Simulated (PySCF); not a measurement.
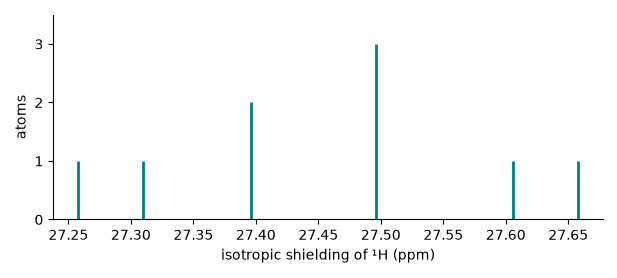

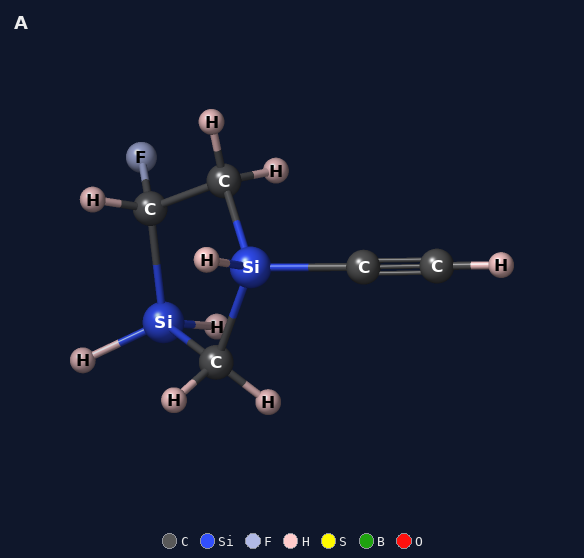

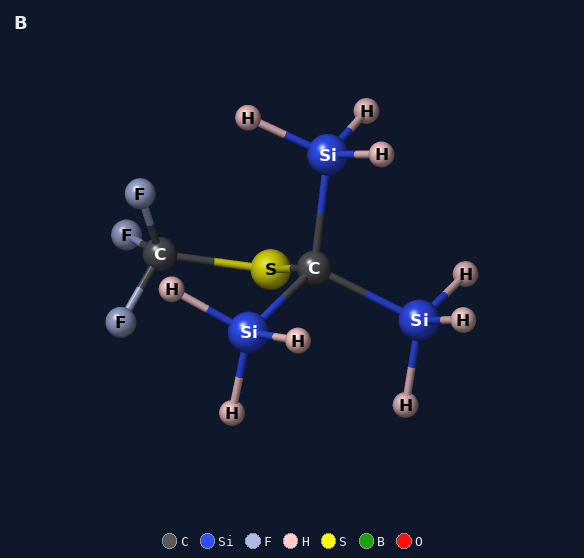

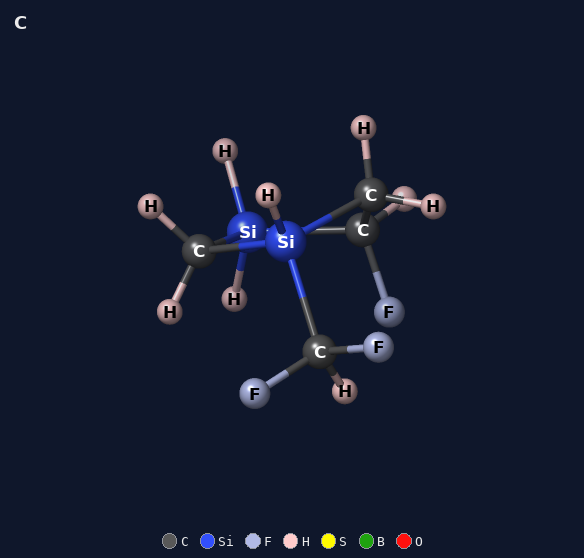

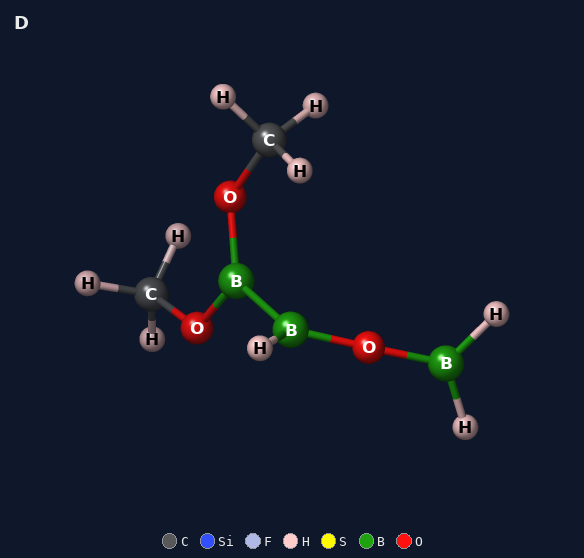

The sticks are computed shieldings of one of the molecules, for one fixed geometry (GFN2-xTB) with near-equal lines merged to their mean. Low shielding means a high chemical shift. Method: GIAO PBE0/pcSseg-1 NMR shielding, non-relativistic, gas phase (PySCF 2.14.0).

**Which molecule gives this pattern?**

B, `FC(F)(F)SC([SiH3])([SiH3])[SiH3]`. Its 9 H atoms give lines at 27.26, 27.31, 27.40 (2 atoms), 27.50 (3 atoms), 27.61, 27.66 ppm.

The geometry is semi-empirical. Around B, Si such bond lengths and angles can be off by a tenth of an ångström or more and by several degrees, and values that hang on the shape move with them.

Timing: 4 timed runs behind this (PBE0/pcSseg-1 NMR shielding; inputs of 17 to 18 atoms) took 46 s to 1.8 min of wall time each, on one thread of Arm Neoverse N1. The hosts were shared with other jobs, which can slow a run.
